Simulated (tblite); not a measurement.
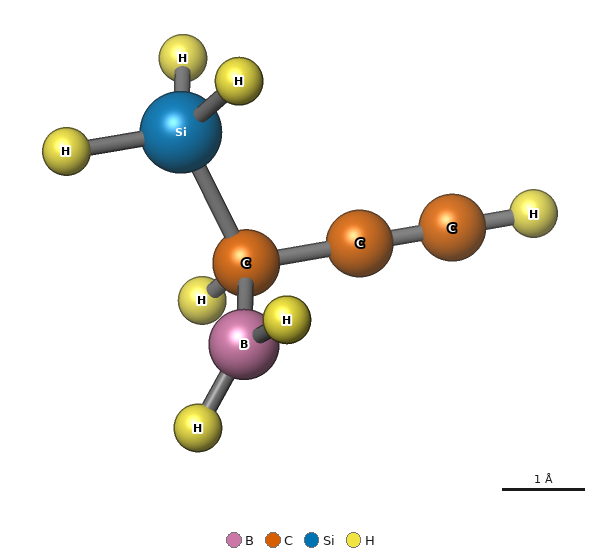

**Figure 1.** The input geometry (ball-and-stick view, seen at a tilt). Bond lengths as drawn: B–C 1.60 Å, B–H 1.18 Å, C–C 1.20 to 1.47 Å, C–H 1.06 to 1.09 Å, C–Si 1.86 Å and H–Si 1.47 to 1.48 Å.

**Geometry relaxation, with input and output: C$_{3}$H$_{7}$BSi**

The run: geometry relaxation of C$_{3}$H$_{7}$BSi. Method and program: GFN2-xTB geometry optimisation, gas phase (tblite 0.8.0).

Input:
```
{"job": {"kind": "relax", "xc": "GFN2-xTB", "basis": "xTB"}, "charge": 0, "multiplicity": 1}
B      0.616600    -1.490000     0.540700
C      0.035500    -0.365500    -0.444600
Si    -1.551800     0.305900     0.252600
C      1.016700     0.720800    -0.578600
C      1.820200     1.603700    -0.676600
H      0.879900    -1.220900     1.656900
H      0.758400    -2.589100     0.148300
H     -0.145800    -0.810800    -1.428400
H     -2.080000     1.333900    -0.661500
H     -1.324600     0.905800     1.576000
H     -2.546600    -0.779400     0.371400
H      2.522700     2.384900    -0.782200
```

The first line tells a small driver script what to run in tblite; the rest is the geometry in Å.

Run as:
```bash
OMP_NUM_THREADS=1 python <driver script> task.json out
```

What the program printed:
```
step      E/eV     max force
  0    -349.91635    1.972
  1    -349.97087    1.540
  2    -349.95731    2.779
  3    -349.99310    0.204
  4    -349.99524    0.185
  5    -350.00169    0.194
  6    -350.00391    0.192
  7    -350.00945    0.141
  8    -350.01258    0.163
  9    -350.01557    0.152
 10    -350.01820    0.163
 11    -350.02178    0.164
 12    -350.02575    0.197
 13    -350.03005    0.216
 14    -350.03452    0.231
 15    -350.04002    0.213
 16    -350.04744    0.242
 17    -350.05609    0.310
 18    -350.06368    0.290
 19    -350.06893    0.176
 20    -350.07320    0.208
 21    -350.07648    0.264
 22    -350.08136    0.169
 23    -350.08445    0.120
 24    -350.08594    0.110
 25    -350.08710    0.104
 26    -350.08858    0.096
 27    -350.08960    0.073
 28    -350.09011    0.059
 29    -350.09049    0.063
 30    -350.09090    0.051
 31    -350.09129    0.065
 32    -350.09163    0.058
 33    -350.09191    0.039
 34    -350.09213    0.034
 35    -350.09232    0.044
 36    -350.09250    0.042
 37    -350.09265    0.030
 38    -350.09277    0.022
 39    -350.09285    0.021
 40    -350.09292    0.022
 41    -350.09299    0.026
 42    -350.09311    0.033
 43    -350.09327    0.040
 44    -350.09342    0.034
 45    -350.09351    0.021
 46    -350.09355    0.019
 47    -350.09360    0.020
 48    -350.09369    0.030
 49    -350.09379    0.034
 50    -350.09387    0.026
 51    -350.09389    0.014
 52    -350.09390    0.010
```

Trajectory as extended XYZ (Å, eV, eV/Å), 9 of the 53 frames kept, from step=0 to step=52:
```
12
Properties=species:S:1:pos:R:3:forces:R:3 step=0 energy=-349.91635
B     0.6166   -1.4900    0.5407   -0.1730   0.4100  -0.2750
C     0.0355   -0.3655   -0.4446    1.8530  -0.6730   0.0490
Si   -1.5518    0.3059    0.2526   -1.2040   0.5410   0.4640
C     1.0167    0.7208   -0.5786   -0.6190  -0.5400   0.0760
C     1.8202    1.6037   -0.6766    0.1280   0.1710  -0.0290
H     0.8799   -1.2209    1.6569    0.0470  -0.0090  -0.2600
H     0.7584   -2.5891    0.1483   -0.0820   0.1180   0.1040
H    -0.1458   -0.8108   -1.4284    0.0430   0.2400  -0.0730
H    -2.0800    1.3339   -0.6615    0.0660  -0.0840   0.0600
H    -1.3246    0.9058    1.5760   -0.0240  -0.0460  -0.1180
H    -2.5466   -0.7794    0.3714    0.1330   0.0890  -0.0240
H     2.5227    2.3849   -0.7822   -0.1670  -0.2180   0.0260
12
Properties=species:S:1:pos:R:3:forces:R:3 step=6 energy=-350.00391
B     0.6218   -1.4865    0.5325   -0.0440   0.0370  -0.0420
C     0.0827   -0.3912   -0.4359   -0.0540   0.0040  -0.0630
Si   -1.5697    0.3142    0.2629   -0.1030   0.0370   0.0340
C     1.0007    0.7130   -0.5691    0.0080   0.0210   0.0960
C     1.8059    1.5935   -0.6762   -0.0320  -0.0140   0.0130
H     0.8964   -1.2119    1.6313    0.1420   0.0690   0.0670
H     0.7354   -2.5861    0.1652   -0.0760  -0.1760   0.0080
H    -0.1259   -0.7768   -1.4381    0.0210   0.0030  -0.0630
H    -2.0755    1.3348   -0.6669    0.0740  -0.0760   0.0410
H    -1.3300    0.9111    1.5796   -0.0260  -0.0140  -0.0590
H    -2.5447   -0.7808    0.3697    0.0500   0.0380  -0.0100
H     2.5042    2.3660   -0.7809    0.0410   0.0700  -0.0210
12
Properties=species:S:1:pos:R:3:forces:R:3 step=13 energy=-350.03005
B     0.6033   -1.5058    0.5267    0.0860   0.1080  -0.0540
C     0.0887   -0.4009   -0.4432    0.0120   0.0380   0.0460
Si   -1.5724    0.2985    0.2637    0.0420  -0.0160  -0.0360
C     0.9946    0.7259   -0.5049    0.0340  -0.0340  -0.2110
C     1.7922    1.6072   -0.6636   -0.0580  -0.0470   0.0330
H     1.0210   -1.1732    1.5689    0.0380  -0.0540   0.0010
H     0.6229   -2.6364    0.2242   -0.1490   0.0100   0.0190
H    -0.1049   -0.7437   -1.4704    0.0390   0.0510   0.1800
H    -2.0363    1.3196   -0.6805   -0.0060  -0.0280  -0.0050
H    -1.3515    0.9191    1.5715   -0.0010  -0.0430  -0.0260
H    -2.5472   -0.7916    0.3672    0.0000   0.0080  -0.0050
H     2.4908    2.3807   -0.7858   -0.0360   0.0070   0.0580
12
Properties=species:S:1:pos:R:3:forces:R:3 step=20 energy=-350.07320
B     0.6185   -1.5070    0.5287   -0.0900   0.1860  -0.0230
C     0.1201   -0.3889   -0.4280    0.0970  -0.0660  -0.1230
Si   -1.5693    0.2698    0.2490    0.1830  -0.0050  -0.0180
C     1.0176    0.7369   -0.5530   -0.0670   0.0200   0.1000
C     1.7859    1.6541   -0.6303   -0.0400  -0.0470  -0.0580
H     1.2388   -1.1958    1.4681    0.0720  -0.0810   0.0590
H     0.3501   -2.6277    0.3300   -0.0460  -0.0020   0.0160
H    -0.1103   -0.7496   -1.4357    0.0160  -0.0380  -0.0260
H    -1.9958    1.2804   -0.7128   -0.0950   0.0660  -0.0850
H    -1.3732    0.8916    1.5486    0.0170   0.0590   0.1690
H    -2.5505   -0.8070    0.3557   -0.0150  -0.0730  -0.0410
H     2.4692    2.4426   -0.7463   -0.0330  -0.0190   0.0310
12
Properties=species:S:1:pos:R:3:forces:R:3 step=26 energy=-350.08858
B     0.6133   -1.4931    0.5368    0.0100  -0.0740   0.0530
C     0.1422   -0.3910   -0.4407   -0.0600  -0.0100   0.0400
Si   -1.5454    0.2677    0.2463   -0.0550   0.0230   0.0100
C     1.0157    0.7457   -0.5614    0.0000  -0.0330   0.0140
C     1.7763    1.6675   -0.6352    0.0370   0.0620  -0.0200
H     1.3362   -1.2396    1.4260   -0.0660  -0.0140  -0.0680
H     0.2221   -2.5889    0.3909    0.0030   0.0270   0.0410
H    -0.1012   -0.7672   -1.4377    0.0280  -0.0130  -0.0470
H    -1.9992    1.2632   -0.7319   -0.0010  -0.0050   0.0460
H    -1.3762    0.8839    1.5635    0.0250  -0.0110  -0.0400
H    -2.5314   -0.8153    0.3340    0.0630   0.0010  -0.0190
H     2.4488    2.4665   -0.7166    0.0170   0.0460  -0.0100
12
Properties=species:S:1:pos:R:3:forces:R:3 step=32 energy=-350.09163
B     0.6044   -1.5007    0.5389   -0.0200   0.0260  -0.0240
C     0.1447   -0.3919   -0.4391    0.0130   0.0270  -0.0170
Si   -1.5447    0.2688    0.2433    0.0100  -0.0090  -0.0120
C     1.0233    0.7455   -0.5555    0.0170  -0.0020   0.0010
C     1.7718    1.6779   -0.6399   -0.0110  -0.0120   0.0110
H     1.3548   -1.2519    1.3989    0.0150  -0.0070   0.0560
H     0.1767   -2.5840    0.4262   -0.0130  -0.0150  -0.0010
H    -0.0864   -0.7680   -1.4408   -0.0060   0.0100   0.0010
H    -2.0039    1.2670   -0.7274   -0.0060   0.0030   0.0280
H    -1.3676    0.8824    1.5603    0.0080  -0.0120  -0.0260
H    -2.5128   -0.8288    0.3227    0.0200   0.0060  -0.0030
H     2.4409    2.4831   -0.7136   -0.0280  -0.0150  -0.0140
12
Properties=species:S:1:pos:R:3:forces:R:3 step=39 energy=-350.09285
B     0.5982   -1.5000    0.5426   -0.0050  -0.0100  -0.0160
C     0.1490   -0.3925   -0.4425    0.0080   0.0070  -0.0020
Si   -1.5396    0.2683    0.2385    0.0030  -0.0030   0.0100
C     1.0289    0.7427   -0.5564    0.0020   0.0090  -0.0080
C     1.7709    1.6800   -0.6403   -0.0030  -0.0020  -0.0060
H     1.3388   -1.2572    1.4152   -0.0110   0.0130   0.0110
H     0.1726   -2.5848    0.4265   -0.0140   0.0040  -0.0060
H    -0.0837   -0.7655   -1.4451    0.0160  -0.0060   0.0090
H    -2.0143    1.2770   -0.7126    0.0090  -0.0070  -0.0060
H    -1.3556    0.8790    1.5536    0.0050  -0.0020   0.0200
H    -2.4988   -0.8355    0.3172   -0.0060  -0.0030  -0.0030
H     2.4347    2.4878   -0.7228   -0.0060   0.0000  -0.0020
12
Properties=species:S:1:pos:R:3:forces:R:3 step=46 energy=-350.09355
B     0.5909   -1.4998    0.5434   -0.0080  -0.0030   0.0090
C     0.1545   -0.3921   -0.4458    0.0030  -0.0030  -0.0020
Si   -1.5326    0.2658    0.2439    0.0020  -0.0050  -0.0050
C     1.0312    0.7449   -0.5598    0.0080   0.0000  -0.0040
C     1.7720    1.6829   -0.6471   -0.0080   0.0000  -0.0080
H     1.3059   -1.2517    1.4359   -0.0030  -0.0070   0.0010
H     0.1692   -2.5852    0.4135    0.0050   0.0130   0.0060
H    -0.0735   -0.7696   -1.4474   -0.0040   0.0180  -0.0060
H    -2.0120    1.2763   -0.7024    0.0130   0.0040  -0.0070
H    -1.3430    0.8718    1.5613   -0.0030  -0.0140   0.0020
H    -2.4925   -0.8381    0.3129   -0.0060  -0.0030   0.0120
H     2.4310    2.4940   -0.7344    0.0010   0.0020   0.0010
12
Properties=species:S:1:pos:R:3:forces:R:3 step=52 energy=-350.09390
B     0.5847   -1.4985    0.5458    0.0090   0.0010  -0.0040
C     0.1592   -0.3919   -0.4485    0.0000  -0.0020  -0.0010
Si   -1.5289    0.2614    0.2449    0.0020   0.0010  -0.0020
C     1.0355    0.7452   -0.5619   -0.0060   0.0030   0.0050
C     1.7698    1.6877   -0.6539    0.0030   0.0030   0.0020
H     1.2949   -1.2526    1.4429   -0.0050  -0.0020  -0.0020
H     0.1592   -2.5816    0.4150   -0.0010  -0.0030   0.0060
H    -0.0693   -0.7646   -1.4515   -0.0040  -0.0040  -0.0010
H    -2.0011    1.2750   -0.7015    0.0020   0.0030   0.0010
H    -1.3391    0.8601    1.5656   -0.0030  -0.0050   0.0000
H    -2.4918   -0.8404    0.3159    0.0020   0.0030   0.0000
H     2.4281    2.4996   -0.7388    0.0010   0.0020  -0.0040
```

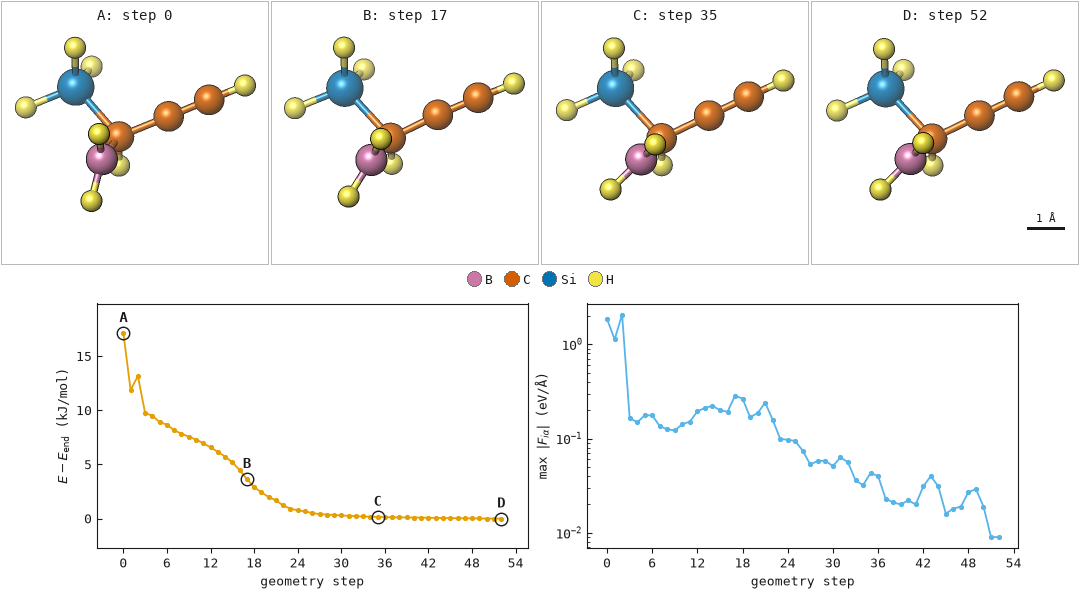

**Figure 2.** Frames of the relaxation (ball-and-stick view, seen at a tilt) above the curves, on which the letters mark them (steps are counted from 0).

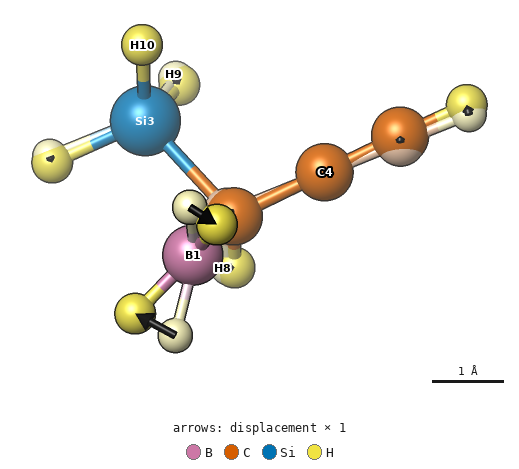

**Figure 3.** Start (faint) and end (solid) with the displacements as black arrows, at true length (ball-and-stick view, seen at a tilt). The two geometries are laid on each other by the best rigid fit. The largest move after the best rigid fit is that of H7, 0.66 Å. By element the largest moves are H 0.66 Å, C 0.13 Å, Si 0.05 Å, B 0.04 Å. Among the contacts that change: C2–Si3 1.859 → 1.938 Å, B1–C2 1.604 → 1.547 Å, C2–C4 1.470 → 1.440 Å, Si3–H11 1.477 → 1.465 Å. Among the angles that change: B1–C2–C4 109.4° → 116.6°, Si3–C2–H8 110.0° → 105.1°, B1–C2–Si3 109.4° → 104.5°. The energy falls by 17.1 kJ/mol in 52 geometry steps. The largest force component goes from 1.9 to 0.009 eV/Å. (Atoms are counted from 1 in the order of the input.)

Results in brief:

- outcome: converged
- total energy: −350.0939 eV
- hardware: 1 CPU thread, shared host
- peak memory: 0.18 GiB

Run time: the GFN2-xTB geometry optimisation behind this (12 atoms in its input) needed 0.23 s of wall time on one thread of Arm Neoverse V1. The machine was shared with other jobs, which can slow a run.
